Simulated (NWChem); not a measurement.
**C$_{3}$H$_{3}$: property calculation (part 1 of 2)**

C$_{3}$H$_{3}$, multiplicity 2, SMILES [CH]1C=C1, computed with PBE50/cc-pVDZ-DK, UKS, ZORA (NWChem 7.3.0).

The geometry comes from this level: GFN2-xTB.

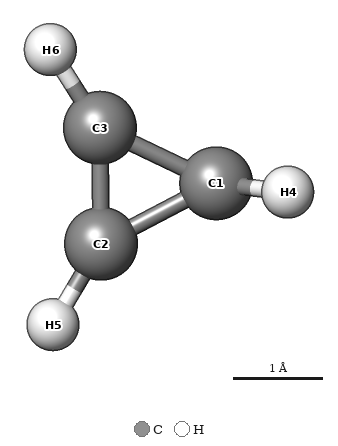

Figure 1. The input geometry (ball-and-stick view, seen at a tilt; atoms are numbered from 1 in the order of the input). Bond lengths as drawn: C–C 1.32 to 1.47 Å and C–H 1.06 to 1.08 Å.

### The input
```
start sp
memory 2200 mb

geometry units angstrom noautosym nocenter
   zmatrix
     C
     C 1 1.465847
     C 2 1.32165 1 63.24447
     H 1 1.078005 2 128.07417 3 113.26518
     H 2 1.063368 3 148.51704 1 177.71151
     H 3 1.063269 2 148.54904 5 0.00931
   end
end

basis spherical
   * library cc-pVDZ-DK
end

basis "cd basis" spherical
   * library "ahlrichs coulomb fitting"
end

relativistic
   zora on
end

dft
   xc xpbe96 0.5 cpbe96 1.0 hfexch 0.5
   mult 2
   grid fine
   convergence energy 1e-06
   iterations 150
   mulliken
   print low
end

property
   efieldgrad
   octupole
end

task dft property
```

Hardware: 1 thread of Intel Xeon @ 2.50GHz (Skylake/Cascade Lake), 64 GiB of memory available, shared host.

Run as:
```bash
nwchem sp.nw > sp.out
```

### What the program printed
```
Northwest Computational Chemistry Package (NWChem) 7.3.0
             --------------------------------------------------------

           Job information
           ---------------

    nwchem branch   = 7.3.0
    use scalapack   = T
    input           = sp.nw
    prefix          = sp.
    data base       = ./sp.db
    status          = startup
    nproc           =        1

           Memory information
           ------------------

    heap     =     72089598 doubles =      550.0 Mbytes
    stack    =     72089595 doubles =      550.0 Mbytes
    global   =    144179200 doubles =     1100.0 Mbytes (distinct from heap & stack)
    total    =    288358393 doubles =     2200.0 Mbytes
    verify   = yes
    hardfail = no

           Directory information
           ---------------------

  0 permanent = .
  0 scratch   = .

                                NWChem Input Module
                                -------------------

 Scaling coordinates for geometry "geometry" by  1.889725989
 (inverse scale =  0.529177249)

                             Geometry "geometry" -> ""
                             -------------------------

 Output coordinates in angstroms (scale by  1.889725989 to convert to a.u.)

  No.       Tag          Charge          X              Y              Z
 ---- ---------------- ---------- -------------- -------------- --------------
    1 C                    6.0000     0.00000000     0.00000000     0.00000000
    2 C                    6.0000     0.00000000     0.00000000     1.46584700
    3 C                    6.0000     1.18014820     0.00000000     0.87086049
    4 H                    1.0000    -0.33519397    -0.77961552    -0.66478525
    5 H                    1.0000    -0.55994008    -0.02217526     2.36957642
    6 H                    1.0000     2.23964797    -0.02224305     0.95750032

      Atomic Mass
      -----------

      C                 12.000000
      H                  1.007825

 Effective nuclear repulsion energy (a.u.)      57.9634839518

            Nuclear Dipole moment (a.u.)
            ----------------------------
        X                 Y               Z
 ---------------- ---------------- ----------------
    15.9217032364    -1.5571981319    31.5254226321

                                Z-matrix (user)
                                --------

 Units are Angstrom for bonds and degrees for angles

      Type          Name      I     J     K     L     M      Value
      ----------- --------  ----- ----- ----- ----- ----- ----------
    1 Stretch                  2     1                       1.46585
    2 Stretch                  3     2                       1.32165
    3 Bend                     3     2     1                63.24447
    4 Stretch                  4     1                       1.07801
    5 Bend                     4     1     2               128.07417
    6 Torsion                  4     1     2     3         113.26518
    7 Stretch                  5     2                       1.06337
    8 Bend                     5     2     3               148.51704
    9 Torsion                  5     2     3     1         177.71151
   10 Stretch                  6     3                       1.06327
   11 Bend                     6     3     2               148.54904
   12 Torsion                  6     3     2     5           0.00931

            XYZ format geometry
            -------------------
     6
 geometry
 C                     0.00000000     0.00000000     0.00000000
 C                     0.00000000     0.00000000     1.46584700
 C                     1.18014820     0.00000000     0.87086049
 H                    -0.33519397    -0.77961552    -0.66478525
 H                    -0.55994008    -0.02217526     2.36957642
 H                     2.23964797    -0.02224305     0.95750032

 ==============================================================================
                                internuclear distances
 ------------------------------------------------------------------------------
       center one      |      center two      | atomic units |  angstroms
 ------------------------------------------------------------------------------
    2 C                |   1 C                |     2.77005  |     1.46585
    3 C                |   1 C                |     2.77162  |     1.46668
    3 C                |   2 C                |     2.49756  |     1.32165
    4 H                |   1 C                |     2.03713  |     1.07801
    5 H                |   2 C                |     2.00947  |     1.06337
    6 H                |   3 C                |     2.00929  |     1.06327
 ------------------------------------------------------------------------------
                         number of included internuclear distances:          6
 ==============================================================================

 ==============================================================================
                                 internuclear angles
 ------------------------------------------------------------------------------
        center 1       |       center 2       |       center 3       |  degrees
 ------------------------------------------------------------------------------
    1 C                |   2 C                |   3 C                |    63.24
    2 C                |   1 C                |   4 H                |   128.07
    3 C                |   1 C                |   4 H                |   128.05
    1 C                |   2 C                |   3 C                |    63.24
    1 C                |   2 C                |   5 H                |   148.20
    3 C                |   2 C                |   5 H                |   148.52
    3 C                |   2 C                |   1 C                |    63.24
    1 C                |   3 C                |   6 H                |   148.23
    2 C                |   3 C                |   6 H                |   148.55
 ------------------------------------------------------------------------------
                            number of included internuclear angles:          9
 ==============================================================================

 Summary of "ao basis" -> "" (spherical)
 ------------------------------------------------------------------------------
       Tag                 Description            Shells   Functions and Types
 ---------------- ------------------------------  ------  ---------------------
 *                         cc-pVDZ-DK                 on all atoms

 Summary of "cd basis" -> "" (spherical)
 ------------------------------------------------------------------------------
       Tag                 Description            Shells   Functions and Types
 ---------------- ------------------------------  ------  ---------------------
 *                  ahlrichs coulomb fitting          on all atoms

  pbe96 is a nonlocal functional; adding pw91lda local functional.
                              NWChem Property Module
                              ----------------------

  itol2e modified to match energy
  convergence criterion.

                                 NWChem DFT Module
                                 -----------------

                      Basis "ao basis" -> "ao basis" (spherical)
                      -----
  [basis functions not shown]

 Summary of "ao basis" -> "ao basis" (spherical)
 ------------------------------------------------------------------------------
       Tag                 Description            Shells   Functions and Types
 ---------------- ------------------------------  ------  ---------------------
 C                         cc-pVDZ-DK                6       14   3s2p1d
 H                         cc-pVDZ-DK                3        5   2s1p

                      Basis "cd basis" -> "cd basis" (spherical)
                      -----
  [basis functions not shown]

 Summary of "cd basis" -> "cd basis" (spherical)
 ------------------------------------------------------------------------------
       Tag                 Description            Shells   Functions and Types
 ---------------- ------------------------------  ------  ---------------------
 C                  ahlrichs coulomb fitting        14       38   7s3p3d1f
 H                  ahlrichs coulomb fitting         6       14   3s2p1d

  Caching 1-el integrals
 dft: using ZORA
          Performing ZORA calculations
          ----------------------------

 Read atomic ZORA corrections from ./sp.zora_sf

 dft_zora_read: failed to open./sp.zora_sf
       Generating atomic ZORA corrections
       ----------------------------------

 In dft_scf:: zora:Knucl= F

 Wrote atomic ZORA corrections to ./sp.zora_sf

   Time after variat. SCF:      5.2

     ---------------------------------------------
      Total Density - Mulliken Population Analysis
     ---------------------------------------------

    Atom       Charge   Shell Charges
 -----------   ------   -------------------------------------------------------
    1 C    6     6.32   2.00  0.76  0.62  1.89  0.98  0.06
    2 C    6     5.96   2.00  0.73  0.60  1.86  0.70  0.07
    3 C    6     5.96   2.00  0.73  0.60  1.86  0.70  0.07
    4 H    1     0.91   0.67  0.21  0.03
    5 H    1     0.92   0.66  0.23  0.03
    6 H    1     0.92   0.66  0.23  0.03

     --------------------------------------------
      Spin Density - Mulliken Population Analysis
     --------------------------------------------

    Atom       Charge   Shell Charges
 -----------   ------   -------------------------------------------------------
    1 C    6     0.61   0.00  0.03  0.06  0.29  0.24  0.00
    2 C    6     0.16  -0.00  0.00  0.00  0.09  0.06  0.01
    3 C    6     0.16  -0.00  0.00  0.00  0.09  0.06  0.01
    4 H    1     0.07   0.05  0.02  0.00
    5 H    1     0.00   0.00  0.00  0.00
    6 H    1     0.00   0.00  0.00  0.00
   Time prior to 1st pass:      5.3

           Memory utilization after 1st SCF pass:
           Heap Space remaining (MW):       37.50            37496582
          Stack Space remaining (MW):       71.78            71776196
```

The NWChem run behind this (6 atoms in its input) took 18 s on one thread of Intel Xeon Platinum 8259CL (Skylake/Cascade Lake). The machine was shared, so the time is rough.
